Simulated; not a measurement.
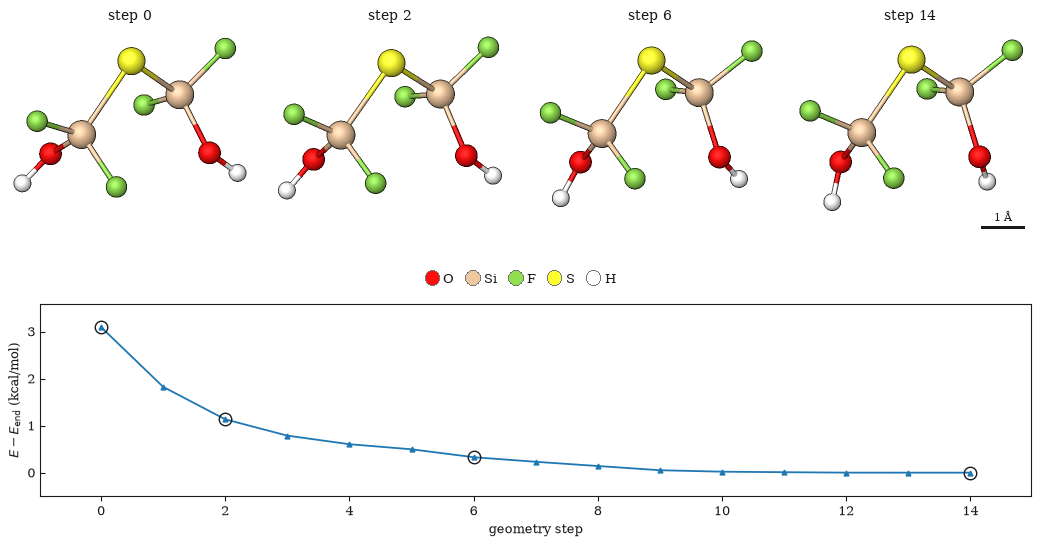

Frames of a relaxation of Si₂H₂SO₂F₄, marked on the history of the run. A ball-and-stick model, seen at a tilt.

The start comes from GFN2-xTB.

Method: RKS PBE0-D4/def2-TZVP.

Input
```yaml
crystal:
  periodic: [false, false, false]
  atoms:
    - {symbol: O, position_ang: [-1.645530, -1.045870, -0.272590]}
    - {symbol: Si, position_ang: [-0.225790, -1.593100, 0.208830]}
    - {symbol: F, position_ang: [0.713210, -1.859430, -1.052680]}
    - {symbol: F, position_ang: [-0.335630, -3.047990, 0.843980]}
    - {symbol: S, position_ang: [0.594290, -0.271920, 1.634010]}
    - {symbol: Si, position_ang: [0.472840, 1.480370, 0.466480]}
    - {symbol: O, position_ang: [1.217120, 1.247780, -0.926100]}
    - {symbol: F, position_ang: [-1.014730, 1.996220, 0.210170]}
    - {symbol: F, position_ang: [1.101320, 2.695490, 1.278880]}
    - {symbol: H, position_ang: [-2.255350, -1.536600, -0.820650]}
    - {symbol: H, position_ang: [1.378260, 1.935050, -1.570320]}
basis:
  gaussian: {orbitals: def2-TZVP}
hamiltonian: {xc: pbe0, dispersion: d4}
relax: {f_tol: 0.005, max_steps: 150}
```

Command:
```bash
dft run in.yaml --threads 2 --pin off --events-out ev --progress --plain --max-ram 31744MiB --backend cuda --devices 0, --max-vram 18GiB
```

Describe the path.

Answer. The energy falls by 3.09 kcal/mol in 14 geometry steps. Largest force component: 1 eV/Å at the start, 0.002 eV/Å at the end. The largest moves after the best rigid fit, 0.84 Å, are those of H10 and H11. Largest moves by element: H 0.84 Å, F 0.39 Å, O 0.30 Å, Si 0.07 Å, S 0.04 Å. Among the contacts that change: O1–Si2 1.596 → 1.615 Å, Si2–F3 1.595 → 1.580 Å, Si2–F4 1.591 → 1.578 Å, S5–Si6 2.109 → 2.104 Å. Bond angles that change, for instance: Si6–O7–H11 124.2° → 118.9°, F3–Si2–F4 101.8° → 105.5°, F4–Si2–S5 109.3° → 105.5°. Among other motions, groups turn about O1–Si2 by about 35°, Si6–O7 by about 35°. The run took about 24 s of wall time on a shared GPU. From step 0 to 2: F and H atoms move most (0.20 Å), energy −1.96 kcal/mol. From step 2 to 6: H atoms move most (0.37 Å), energy −0.80 kcal/mol. From step 6 to 14: H atoms move most (0.29 Å), energy −0.33 kcal/mol.

| step | E − E(0), kcal/mol | largest force component, eV/Å |
| --- | --- | --- |
| 0 | 0.00 | 1.0314 |
| 1 | -1.27 | 0.7705 |
| 2 | -1.96 | 0.3184 |
| 3 | -2.31 | 0.1228 |
| 4 | -2.49 | 0.2162 |
| 5 | -2.60 | 0.1286 |
| 6 | -2.77 | 0.2024 |
| 7 | -2.86 | 0.3251 |
| 8 | -2.95 | 0.2241 |
| 9 | -3.04 | 0.0870 |
| 10 | -3.07 | 0.0896 |
| 11 | -3.08 | 0.0997 |
| 12 | -3.09 | 0.0132 |
| 13 | -3.09 | 0.0057 |
| 14 | -3.09 | 0.0020 |

Hardware used: one NVIDIA H100 GPU, with 2 threads (processor not recorded). The GPU was shared with other jobs. The program was a development build.
